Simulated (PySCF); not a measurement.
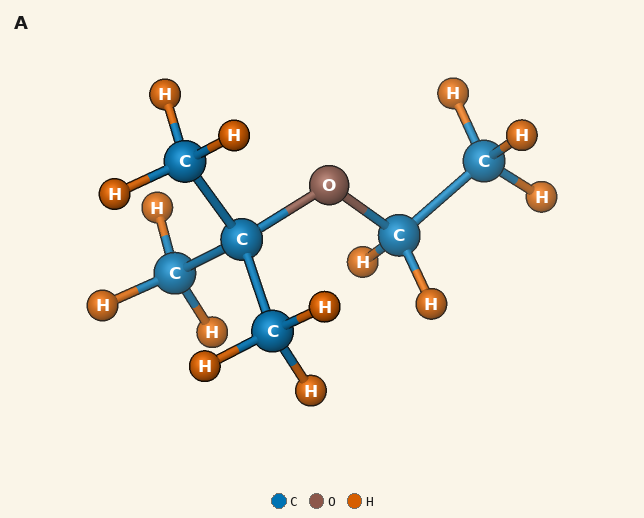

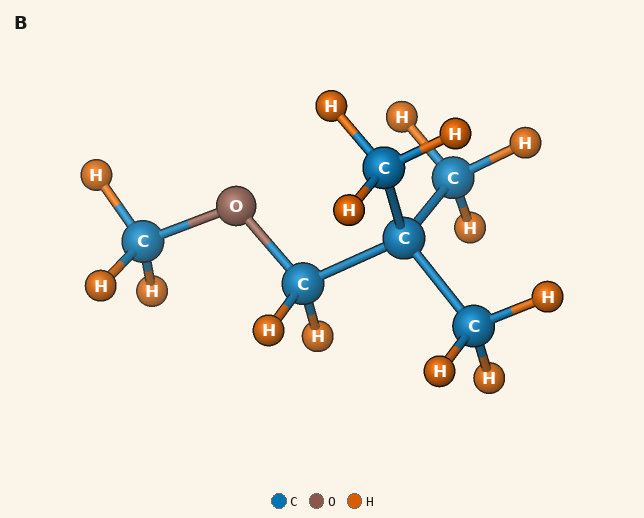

2 stationary structures of one formula. Geometries: PBE0-D3(BJ)/def2-SVP. Electronic energies: PBE0-D3(BJ)/def2-SVP (PySCF 2.14.0), without zero-point energy. No frequency run is at hand to confirm each as a minimum. Each is one conformer, not always the lowest.

How are they related?

Answer. They are constitutional isomers of C6H14O: A `CCOC(C)(C)C`, B `COCC(C)(C)C`.

Which is lowest in energy, and by how much?

Answer. A is lowest; B lies 3.2 kcal/mol above it.

Cost: of two timed runs behind this (PBE0-D3(BJ)/def2-SVP geometry optimisation; inputs of 21 atoms), the shorter took 40 s of wall time and the longer 46 s, on one thread (processor not recorded).
